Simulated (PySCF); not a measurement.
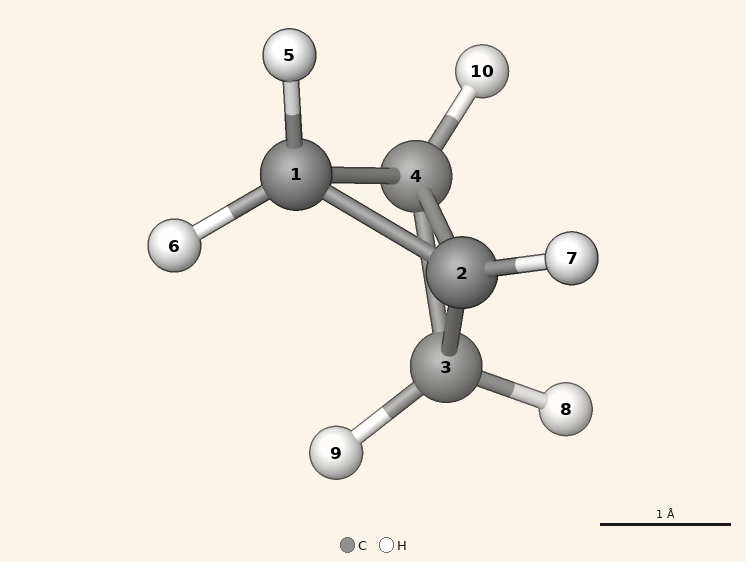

The atoms are numbered. Computed geometry: PBE0-D3(BJ)/def2-TZVP optimisation. No frequency run is at hand to confirm it as a minimum.

Give these bond angles: C2–C1–C4, C2–C1–H5, C2–C1–H6, C1–C2–C3, C1–C2–C4, C4–C2–H7, C1–C2–H7.

| angle | degrees |
| --- | --- |
| C2–C1–C4 | 59.4 |
| C2–C1–H5 | 116.9 |
| C2–C1–H6 | 119.1 |
| C1–C2–C3 | 98.3 |
| C1–C2–C4 | 60.3 |
| C4–C2–H7 | 130.1 |
| C1–C2–H7 | 130.2 |

The PBE0-D3(BJ)/def2-TZVP geometry optimisation behind this (10 atoms in its input) needed 58 s (wall time) on one thread of Arm Neoverse V1, with a peak memory of 0.75 GiB. The host was shared with other jobs, which can slow a run.
